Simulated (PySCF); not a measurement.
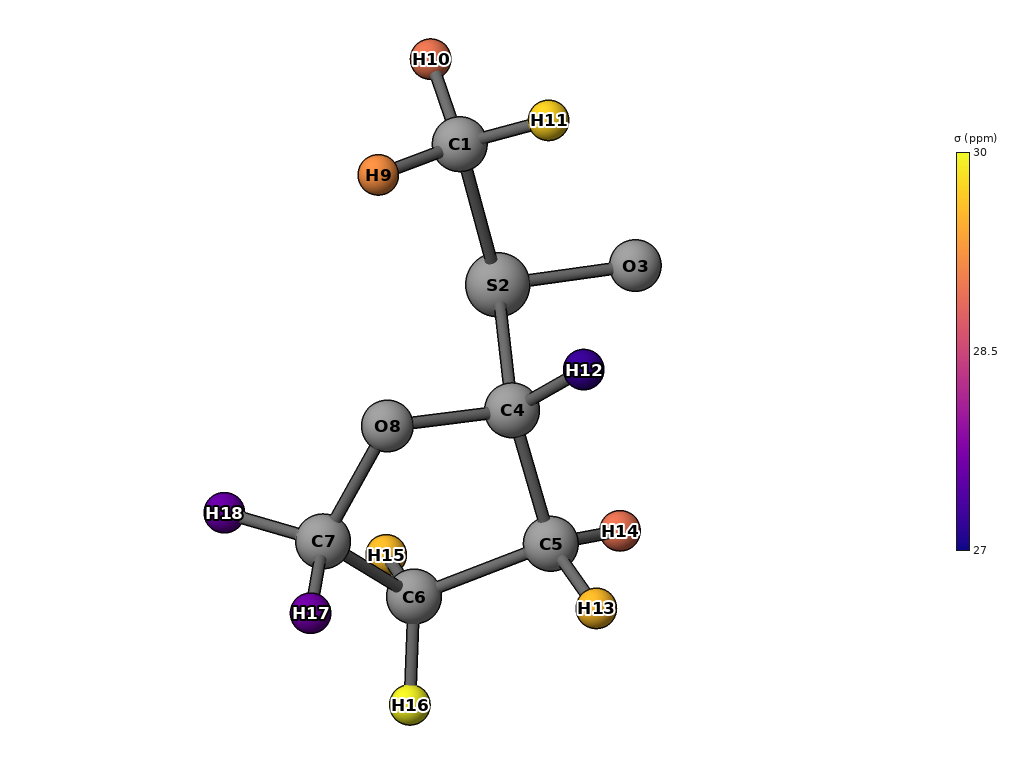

Atoms are coloured by their isotropic NMR shieldings (H only, the others grey). Geometry: an end point of a reaction path computed with GFN2-xTB. Level of theory: GIAO PBE0/pcSseg-1 NMR shielding, non-relativistic, gas phase (PySCF 2.14.0).

List the isotropic NMR shieldings of the H atoms.

```json
{"atom": "H9", "σ (ppm)": "29.21"}
{"atom": "H10", "σ (ppm)": "28.99"}
{"atom": "H11", "σ (ppm)": "29.72"}
{"atom": "H12", "σ (ppm)": "27.27"}
{"atom": "H13", "σ (ppm)": "29.55"}
{"atom": "H14", "σ (ppm)": "28.97"}
{"atom": "H15", "σ (ppm)": "29.58"}
{"atom": "H16", "σ (ppm)": "29.94"}
{"atom": "H17", "σ (ppm)": "27.66"}
{"atom": "H18", "σ (ppm)": "27.60"}
```

The PBE0/pcSseg-1 NMR shielding run behind this (18 atoms in its input) needed 54 s of wall time on one thread (processor not recorded).
